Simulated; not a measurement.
H4OSi···CH4···NH3

```json
{"atom": "Si", "x (Å)": "-0.5633", "y (Å)": "1.5179", "z (Å)": "-0.8579"}
{"atom": "C", "x (Å)": "2.3167", "y (Å)": "-1.3674", "z (Å)": "0.3361"}
{"atom": "H", "x (Å)": "-0.2282", "y (Å)": "0.3207", "z (Å)": "-1.6619"}
{"atom": "H", "x (Å)": "0.2823", "y (Å)": "1.6231", "z (Å)": "0.3530"}
{"atom": "H", "x (Å)": "-0.2514", "y (Å)": "2.7121", "z (Å)": "-1.7090"}
{"atom": "H", "x (Å)": "-2.2702", "y (Å)": "-0.2973", "z (Å)": "0.7476"}
{"atom": "O", "x (Å)": "-2.1896", "y (Å)": "1.6400", "z (Å)": "-0.5246"}
{"atom": "H", "x (Å)": "1.3167", "y (Å)": "-0.9378", "z (Å)": "0.2812"}
{"atom": "N", "x (Å)": "-1.3382", "y (Å)": "-0.6933", "z (Å)": "0.7688"}
{"atom": "H", "x (Å)": "2.8559", "y (Å)": "-0.9320", "z (Å)": "1.1774"}
{"atom": "H", "x (Å)": "2.2486", "y (Å)": "-2.4473", "z (Å)": "0.4700"}
{"atom": "H", "x (Å)": "2.8549", "y (Å)": "-1.1527", "z (Å)": "-0.5870"}
{"atom": "H", "x (Å)": "-2.6019", "y (Å)": "2.4089", "z (Å)": "-0.9199"}
{"atom": "H", "x (Å)": "-1.3851", "y (Å)": "-1.6309", "z (Å)": "0.3906"}
{"atom": "H", "x (Å)": "-1.0471", "y (Å)": "-0.7640", "z (Å)": "1.7355"}
```

The product side of a reaction path; geometry: PBE0-D4/def2-TZVP.

Theory: RKS PBE0-D4/def2-TZVPP.

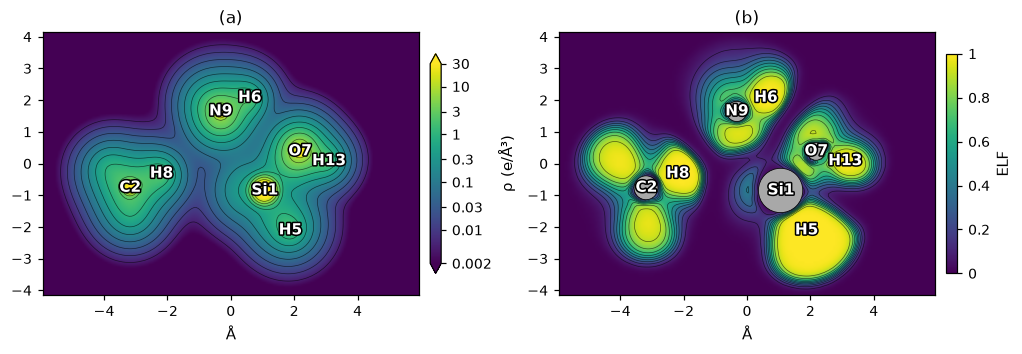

Figure 1. (a) electron density; (b) electron localisation function on the plane of atoms Si1, O7 and H13. Grey discs cover the atomic cores in the ELF map.

> Read the bonding off the picture.

- Atoms in the plane: Si, C, H, O and N.
- Si1···N9 (2.85 Å): the density falls to about 0.11 e/Å³ on the way; the ELF is about 0.10 at the midpoint.
- Si–O (1.66 Å): ρ is about 1.1 e/Å³ halfway; the ELF peaks at about 0.90 between the atoms: a shared but strongly polarised pair.
- O–H (0.96 Å): the density is about 3.8 e/Å³ at the midpoint; the ELF climbs to about 1 towards the hydrogen, as it does in any bond to H; an ordinary covalent bond to hydrogen.
- N–H (1.01 Å): ρ is about 2.9 e/Å³ halfway; the ELF climbs to about 1 towards the hydrogen: an ordinary covalent bond to hydrogen.
- C–H (1.09 Å): ρ is about 2 e/Å³ halfway; the ELF climbs to about 1 towards the hydrogen; an ordinary covalent bond to hydrogen.
- The ELF also peaks beside O7, away from the bonds: lone-pair regions.

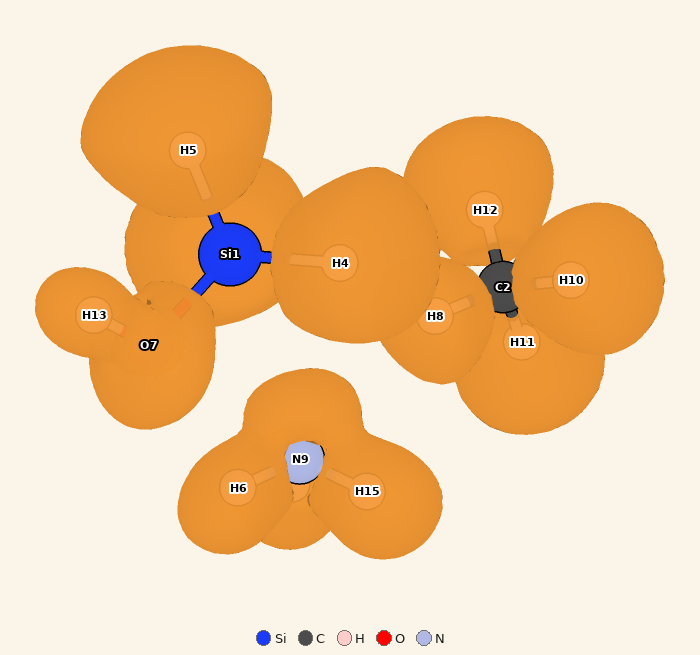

Figure 2. Isosurface of the electron localisation function at 0.75 (orange), seen at a tilt. Only the valence region is drawn (cores and ρ < 0.01 e/Å³ removed).

> Identify the bonds, lone pairs and shells in this picture.

The ELF exceeds this value in seven regions around hydrogen nuclei, one joined region spread over several atoms (H, N), in which their bonds and any lone pairs are merged and one joined region spread over several atoms (H, O), in which their bonds and any lone pairs are merged.

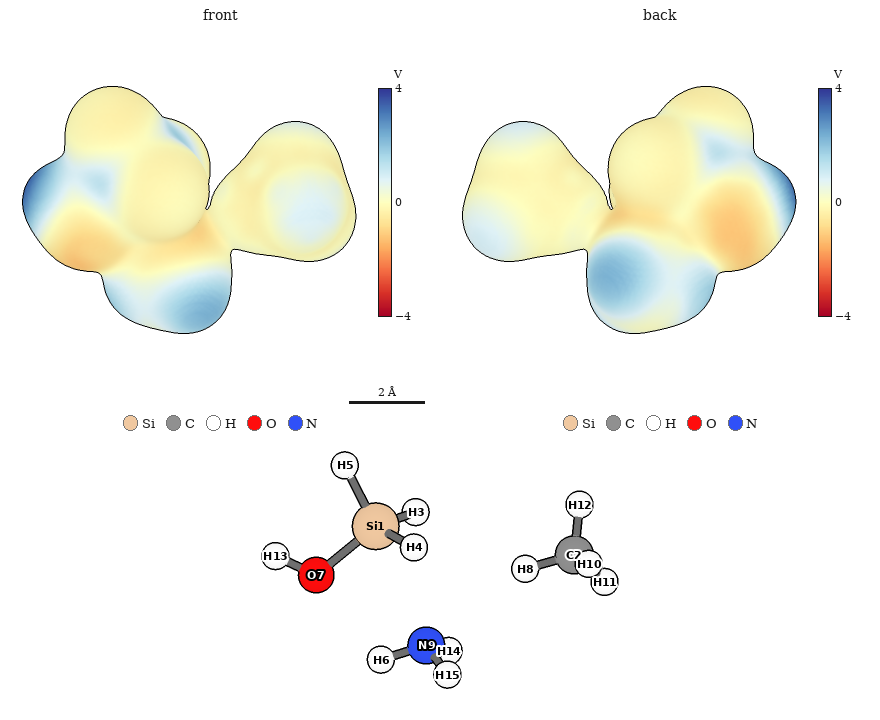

Figure 3. The molecular electrostatic potential painted on the density surface at 0.004 e/bohr³, seen from the front and from behind; red is negative and blue positive. The bare structure is drawn below in the same view.

> Where is the surface potential most negative and most positive?

The most negative region (about −1.2 V) lies over O7, the most positive (about +3.2 V) over H13. O7 is a likely acceptor of a hydrogen bond.

A run of the PBE0-D4/def2-TZVPP calculation behind this (15 atoms in its input) took 1.9 s of wall time on 8 threads of Arm Neoverse V2. Command: `dft run in.yaml --threads 8 --pin off --events-out ev --progress --plain --max-ram 19148MiB`. The host was shared with other jobs. The program was a development build.
